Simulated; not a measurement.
**BiB2N (ordered alloy on zincblende lattice): optics runs under varied settings**

Does this optics input for BiB2N (ordered alloy on zincblende lattice) end well? It is run as it stands.

Method: plane waves, PAW; settings as the input shows.

2 further runs of the same task are left out: 2 that didn't finish.

## Step 1: The system as given

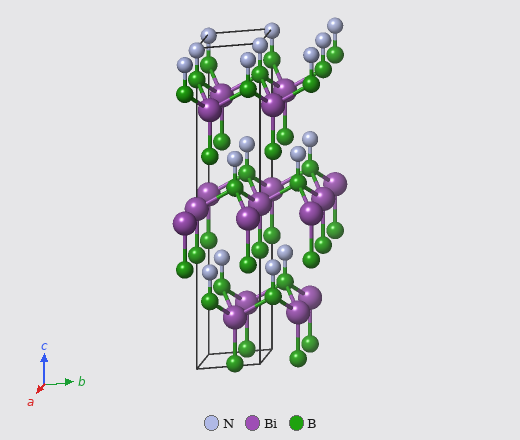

The starting structure, seen slightly off an axis (nitrogen light blue, bismuth purple, boron green). 2×2×1 cells are drawn. The cell drawn here is the conventional one.

As a file:

```
CELL_PARAMETERS angstrom
1.68099 0.97052 5.48685
-1.68099 0.97052 5.48685
0.00000 -1.94104 5.48685
ATOMIC_POSITIONS crystal
N 0.00660 0.00660 0.00660
Bi 0.50087 0.50087 0.50087
B 0.64504 0.64504 0.64504
B 0.09749 0.09749 0.09749
```

Cell and atoms come from an earlier r2SCAN relaxation. No run includes spin-orbit coupling, which matters for Bi.

For scale, an earlier run with the standard settings (PBE, 6×6×6, gaussian width 0.1 eV, scissors 0 eV) gave tallest peak of ε₂: 77.5 at 0.35 eV.

## Step 2: Try 1

input.yaml

```yaml
crystal:
  lattice:
    - [1.680985949, 0.9705176901, 5.4868494906]
    - [-1.680985949, 0.9705176901, 5.4868494906]
    - [0.0, -1.9410353803, 5.4868494906]
  atoms:
    - { symbol: "N", position: [0.0065991804, 0.0065991804, 0.0065991804] }
    - { symbol: Bi, position: [0.5008677135, 0.5008677135, 0.5008677135] }
    - { symbol: B, position: [0.6450402926, 0.6450402926, 0.6450402926] }
    - { symbol: B, position: [0.0974928135, 0.0974928135, 0.0974928135] }
kpoints:
  mp_grid: { grid: [6, 6, 6] }
hamiltonian:
  xc: pbesol
scf:
  occupations: { method: fermi_dirac, width: 0.02 }
output:
  optics:
    e_range: [0.5, 15]
    de: 0.1
    sigma: 0.25
    scissors: 0
    scheme: fermi_dirac
    drude_damping: 0.02
    bands: auto
```

On the command line:

```
dft run input.yaml --threads 4 --pin off --max-ram 3686MiB --backend cpu --events-out ev --progress --plain --runs-dir out
```

Standard output:

```text
Warning: RAYON_NUM_THREADS=4 ignored (pool sized by the plan → 4); use --threads N
basis.fft_grid_basis auto: the FFT boxes are laid along the combinations [[1, 0, -1], [0, 1, -1], [0, 0, 1]] of the cell's own vectors, 3.362, 3.362 and 5.820 Å long. The dense box has 24×24×40 points. Along the cell's own vectors, as sized, it would have 40×40×40, 2.78 times as many. Of the 6 symmetry operations that the crystal satisfies within crystal.symmetry.tolerance (time reversal apart; of a slab, those that keep its plane) the dense box along the cell's own vectors carries 6, and the one as laid loses 4 of those. basis.fft_grid_basis: typed keeps the cell's own vectors: state it where this run's energies or levels are differenced outside the engine with another run's, or held beside a run that keeps those vectors.
Engine: dft, aarch64-unknown-linux-gnu
Pseudopotentials: kind: paw
Pseudopotential: N, paw, valence charge 5, recommended cutoff 420 eV (normal), N.paw
Pseudopotential: Bi, paw, valence charge 15, recommended cutoff 420 eV (normal), Bi.paw
Pseudopotential: B, paw, valence charge 3, recommended cutoff 420 eV (normal), B.paw
Functional definition: PBEsol
  exchange = pbesol_x
  correlation = pbesol_c
Crystal: 4 atoms, lattice volume = 53.708 Å³
Basis set: ecut = 420 eV, 1075 PW (Γ), FFT grids on a1−a3, a2−a3, a3
Bands: 17, of which v1, the nominal top of the filled ones, is band 13 counted from 1 (12 counted from 0)
Symmetry: 6 space group operations
Space group: R3m (ITA 160), of the structure as read, at distance tolerance 3.8e-5 Å
k-points: 32 of 216 (time reversal used)
Non-local potential: N, projectors of the file, l = 0: 2, l = 1: 2, l = 2: 1
Non-local potential: Bi, projectors of the file, l = 0: 2, l = 1: 2, l = 2: 2, l = 3: 2
Non-local potential: B, projectors of the file, l = 0: 2, l = 1: 2, l = 2: 1
PAW form: soft (Blöchl's): semilocal exchange-correlation on the pseudo side does not see the compensation charge
PAW frozen core: N, regenerated for the run's functional, and the local potential with it (the file was generated under x = pbe(κ = 0.804, μ = 0.2195149727645171), c = pbe(β = 0.06672455060314922))
PAW frozen core: Bi, regenerated for the run's functional, and the local potential with it (the file was generated under x = pbe(κ = 0.804, μ = 0.2195149727645171), c = pbe(β = 0.06672455060314922))
PAW frozen core: B, regenerated for the run's functional, and the local potential with it (the file was generated under x = pbe(κ = 0.804, μ = 0.2195149727645171), c = pbe(β = 0.06672455060314922))
PAW one-centre angular grid: N, 110 points (default); XC on 64 Gauss nodes
PAW one-centre angular grid: Bi, 590 points (default); XC on 64 Gauss nodes
PAW one-centre angular grid: B, 110 points (default); XC on 64 Gauss nodes
Initial density: superposition of atomic densities (neutral atoms: chi_scale 0, normalization atom), corrected by the library's trained network
Initial wavefunctions: pseudopotential atomic-orbital guess
Functional: x = pbesol(κ = 0.804, μ = 0.12345679012345678), c = pbesol(β = 0.046)
SCF iter   1: F=—  HF=-12921.663464 eV  |F-HF|=—  |Δ(HF+E_count)|=         —  Δρ=8.28e-3  dr2=4.59e-2  ethr=1.77e-3  ⟨swp⟩=6.5  Hψ=2885  notcnv=0
preconditioner: auto → Kerker (q_TF=auto, 2.418 Å⁻¹)  [metal: Δε(μ)=0.011 eV  Ē_g=16.165 eV  σ=0.020 eV  W_gap=0.14  n_scr=16 (ndim 8)  ℏωp=25.8 eV  f_vac=0.000  D(μ)=2.05/eV (n_scr^D=16)]
SCF iter   2: F=—  HF=-12921.653712 eV  |F-HF|=—  |Δ(HF+E_count)|=   9.75e-3  Δρ=3.98e-3  dr2=1.27e-2  ethr=1.76e-4  ⟨swp⟩=2.0  Hψ=920  notcnv=0  defer=3
SCF iter   3: F=—  HF=-12921.650742 eV  |F-HF|=—  |Δ(HF+E_count)|=   2.97e-3  Δρ=1.66e-3  dr2=2.59e-3  ethr=4.90e-5  ⟨swp⟩=2.3  Hψ=816  notcnv=0  defer=3
SCF iter   4: F=—  HF=-12921.650237 eV  |F-HF|=—  |Δ(HF+E_count)|=   5.05e-4  Δρ=5.35e-4  dr2=3.60e-4  ethr=9.96e-6  ⟨swp⟩=2.0  Hψ=847  notcnv=0  defer=3
SCF iter   5: F=—  HF=-12921.650220 eV  |F-HF|=—  |Δ(HF+E_count)|=   1.67e-5  Δρ=1.88e-4  dr2=3.43e-5  ethr=1.39e-6  ⟨swp⟩=2.6  Hψ=878  notcnv=0  defer=3
SCF iter   6: F=—  HF=-12921.650219 eV  |F-HF|=—  |Δ(HF+E_count)|=   1.76e-6  Δρ=6.73e-5  dr2=4.01e-6  ethr=1.32e-7  ⟨swp⟩=2.8  Hψ=954  notcnv=0  defer=3
SCF iter   7: F=—  HF=-12921.650207 eV  |F-HF|=—  |Δ(HF+E_count)|=   1.20e-5  Δρ=1.53e-5  dr2=2.25e-7  ethr=1.54e-8  ⟨swp⟩=2.8  Hψ=787  notcnv=0  defer=3
SCF iter   8: F=—  HF=-12921.650205 eV  |F-HF|=—  |Δ(HF+E_count)|=   1.82e-6  Δρ=3.70e-6  dr2=1.34e-8  ethr=8.66e-10  ⟨swp⟩=2.1  Hψ=754  notcnv=0  defer=3
SCF iter   9: F=—  HF=-12921.650205 eV  |F-HF|=—  |Δ(HF+E_count)|=   1.40e-9  Δρ=1.00e-6  dr2=7.36e-10  ethr=5.16e-11  ⟨swp⟩=2.1  Hψ=774  notcnv=0  defer=3
SCF iter  10: F=—  HF=-12921.650205 eV  |F-HF|=—  |Δ(HF+E_count)|=  4.91e-11  Δρ=2.50e-7  dr2=7.22e-11  ethr=2.83e-12  ⟨swp⟩=2.2  Hψ=805  notcnv=0  defer=3
SCF iter  11: F=—  HF=-12921.650205 eV  |F-HF|=—  |Δ(HF+E_count)|=  3.64e-12  Δρ=9.72e-8  dr2=1.27e-11  ethr=1.00e-12  ⟨swp⟩=3.5  Hψ=1363  notcnv=0
SCF iter  12: F=-12921.650205 eV  HF=-12921.650205 eV  |F-HF|=1.82e-12  |Δ(HF+E_count)|=    0.00e0  Δρ=2.88e-8  dr2=8.58e-13  ethr=1.00e-12  ⟨swp⟩=2.0  Hψ=1087  notcnv=0
SCF 1 converged in 12 iterations: F = -12921.650205 eV  dr2 = 8.58e-13
NSCF: frozen V_eff on 32 k-points
Optics k sum: 0 of 32 k-points
[...]
WARN: the run was ended behind the SCF: a stop after 17 completed k-points of the optical sum inside the mesh's cells. The result of record stands; what else was asked for is given out only as far as it was finished by then, or is formed of that. The run will not end as completed
SCF converged after 12 iterations
Free energy (F): -12921.650205 eV
Harris-Foulkes:  -12921.650205 eV  (|F-HF|=1.82e-12)
Internal energy: -12921.647795 eV  (E = F + TS)
E sigma→0 (E₀):  -12921.649000 eV
Entropy (-TS):   -0.002409 eV (-0.602 meV/atom)
Fermi energy:    11.316928 eV
--- Per-component energies (eV) ---
  E_band       = -62.094719
  E_kinetic    = 519.081024
  E_local      = -1752.250774  (includes V_loc(G=0)·N_el)
  E_nonlocal   = 631.337819
  E_hartree    = 571.075859
  E_xc         = -269.288771
  E_vxc        = -290.872327  (∫ρ·V_xc dr)
  E_paw        = -10783.030437  (= ΣΔE_a)
  E_vpaw       = -311.541835  (= ΣTr[D̂ρ^β])
  E_aug_tail   = -0.000373  (compensation charges beyond the density's cutoff)
  E_ewald      = -1838.719415
  E_core_change = 0.147273  (= ΣΔE_core)
  E_smearing   = -0.002409  (= −TS)
  E_closure    = -0.000000  (closes the sum)
  Σ components = -12921.650205   (vs F -12921.650205, Δ=0.00e0)
--- Band table (eV; the first three rows and the last of 32) ---
  k-point 0: bands = ["-12.1410", "-12.1259", "-12.1259", "-11.9558", "-11.9558", "-6.3814", "-3.0886", "1.7842", "6.8652", "6.8652", "8.3495", "9.6104", "12.5521", "12.5521", "13.9326", "14.0890", "14.0890"]
  k-point 1: bands = ["-12.1574", "-12.0887", "-12.0741", "-11.9855", "-11.9568", "-6.1228", "-2.7455", "2.1570", "5.4472", "6.5632", "8.1139", "9.6329", "11.0550", "11.4478", "13.5315", "14.3165", "14.8713"]
  k-point 2: bands = ["-12.2097", "-12.0595", "-12.0170", "-11.9823", "-11.9096", "-5.5396", "-1.7595", "2.8223", "4.1404", "5.9168", "6.0578", "7.1327", "10.0650", "11.7784", "13.5551", "14.9132", "15.5233"]
  k-point 31: bands = ["-12.1373", "-12.1260", "-12.1260", "-11.9557", "-11.9557", "-6.1602", "-3.8181", "3.9530", "5.5507", "6.9314", "6.9314", "10.6110", "11.8354", "11.8354", "13.6441", "14.7861", "14.7861"]
Error: SIGTERM received: cancelled by the caller after 17 completed k-points of the optical sum inside the mesh's cells, in an analysis behind the self-consistent cycle: that cycle's result was reported, and what else the deck asks for behind it is given out only as far as it was finished by then, or is formed of that: a resume of the run directory makes the rest
```

Run time: 1.9 min. Hardware: 4 threads of Arm Neoverse V1, shared host.

The run hit its time limit.

## Step 3: Summary

```tsv
try	settings	ended	time
1	PBEsol, 6×6×6, fermi-dirac width 0.25 eV, scissors 0 eV	out of time	1.9 min
```

**Reading.** 1 out of time. No run passed without a fault or warning, so no result is quoted.
